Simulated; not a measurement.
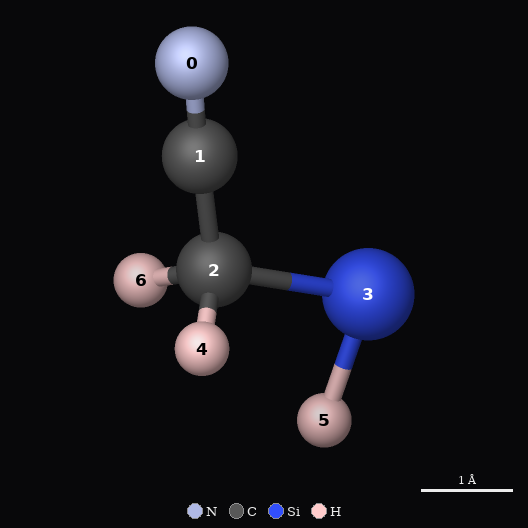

Starting geometry of the run. Atoms are numbered from 0, in the order of the input.

Input:

```yaml
crystal:
  periodic: [false, false, false]
  atoms:
    - {symbol: N, position_ang: [0.751930, -2.451452, 1.131702]}
    - {symbol: C, position_ang: [0.674203, -1.348915, 0.738978]}
    - {symbol: C, position_ang: [0.525615, 0.005852, 0.243153]}
    - {symbol: Si, position_ang: [-1.239552, 0.509098, -0.434263]}
    - {symbol: H, position_ang: [0.791585, 0.748553, 1.031916]}
    - {symbol: H, position_ang: [-0.718507, 1.931388, -0.769649]}
    - {symbol: H, position_ang: [1.250479, 0.201541, -0.581984]}
basis:
  gaussian: {orbitals: def2-TZVP}
hamiltonian: {xc: pbe0, dispersion: d4}
relax: {f_tol: 0.005, max_steps: 200}
```

Command:

```sh
dft run in.yaml --threads 2 --pin off --events-out ev --progress --plain --max-ram 4352MiB
```

Output (its end):

```
mean field -11481.85911131 eV, -421.9505396569 hartree, gradient 1.0e-5 eV, S^2 0.000000; 1 other end points of the search recorded, 0 dependent functions left out
the calculation of the forces begins
reference -11481.85913713 eV, -421.9505406059 hartree; 18, 18 occupied and 130, 130 virtual orbitals, 915 factors
Total energy: -11481.97690454 eV, -421.9548684785 hartree
Atom 0 at     0.726509    -2.415109     1.114737 Å, force    -0.001265    -0.001397    -0.000278 eV/Å
Atom 1 at     0.664114    -1.331717     0.731063 Å, force     0.001344     0.001379     0.000574 eV/Å
Atom 2 at     0.536289     0.017077     0.239307 Å, force     0.001388     0.002953    -0.000776 eV/Å
Atom 3 at    -1.214641     0.491554    -0.422253 Å, force     0.000005    -0.001298     0.000419 eV/Å
Atom 4 at     0.797080     0.736252     1.026609 Å, force    -0.000499    -0.001338    -0.001143 eV/Å
Atom 5 at    -0.728275     1.900758    -0.758665 Å, force     0.000118     0.000345    -0.000035 eV/Å
Atom 6 at     1.254678     0.197249    -0.570945 Å, force    -0.001091    -0.000644     0.001239 eV/Å
Dipole moment:     0.000885     0.826344    -0.278662 e Å
```

Run time: the PBE0-D4/def2-TZVP run behind this (7 atoms in its input) took 20 s on 2 threads of Arm Neoverse V1. The host was shared with other jobs. The program was a development build.
